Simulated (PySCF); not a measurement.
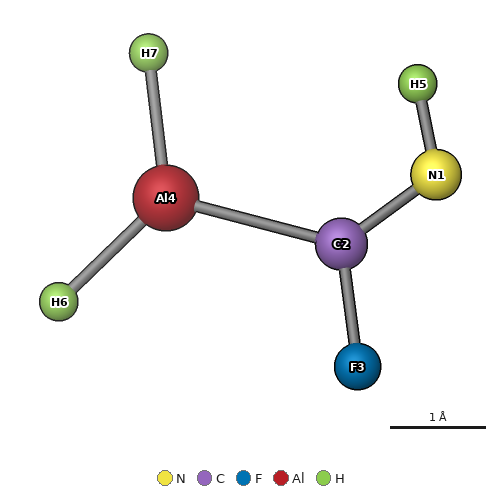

Fig. 1: The structure (ball-and-stick view, seen at a tilt; atoms are numbered from 1 in the order of the input). Sticks mark near contacts.

# Run report: CH$_{3}$AlFN, calculation of the molecule and its ions

The run: calculation of the molecule and its ions of CH$_{3}$AlFN. Method and program: EOM-CCSD/def2-mTZVP, RHF (PySCF 2.14.0).

The geometry was optimised with HF/ma-def2-SVP.

## Input file (calc.py)
```python
import numpy
from pyscf import gto, scf, cc

molecule = gto.M(
    atom='mol.xyz',
    verbose=3,
    max_memory=1860,
    basis='def2-mtzvp',
)

hf = scf.RHF(molecule)
hf.kernel()

mycc = cc.CCSD(hf, frozen=8)
mycc.kernel()
energy = mycc.e_tot
print('E = %.10f Eh' % energy)

e, vec = mycc.ipccsd(nroots=2)
roots = numpy.atleast_1d(e) * 27.211386
print('EOM-IP-CCSD roots (eV)')
for i, w in enumerate(roots, 1):
    print('%3d %10.4f' % (i, w))
```

## File mol.xyz
```
7
CH3AlFN
N      0.160955    -1.773252     0.072344
C      0.342724    -0.622955     0.508012
F      1.005232    -0.530683     1.663823
Al    -0.220674     1.134834    -0.283941
H     -0.342614    -1.773476    -0.798143
H      0.126784     2.489254     0.436486
H     -1.011107     1.008279    -1.644180
```

Launched with:
```bash
OMP_NUM_THREADS=1 python calc.py
```

## The program's output
```
converged SCF energy = -435.45317384151
E(CCSD) = -436.0127770885214  E_corr = -0.5596032470109853
E = -436.0127770885 Eh
EOM-IP-CCSD roots (eV)
  1     9.9672
  2    11.6514
```

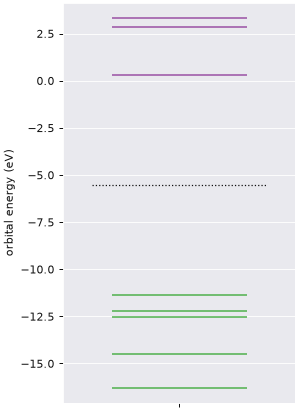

Fig. 2: Orbital energies near the frontier (SCF reference); the dotted line parts filled from empty levels, and levels within 0.02 eV of each other stand side by side. Highest filled −11.35 eV, lowest empty 0.30 eV, 11.65 eV apart.

## Summary

```csv
quantity,value
outcome,converged
total energy,−436.012777 hartree
SCF energy,−435.453174 hartree
correlation energy,−0.559603 hartree
basis functions,88
T1 diagnostic,0.015
HOMO of the SCF reference,−11.35 eV
LUMO of the SCF reference,0.30 eV
ionisation energy,"9.97, 11.65 eV"
hardware,"1 thread of Arm Neoverse V1, 24 GiB of memory available, shared host"
wall time,23 s
peak memory,0.42 GiB
```
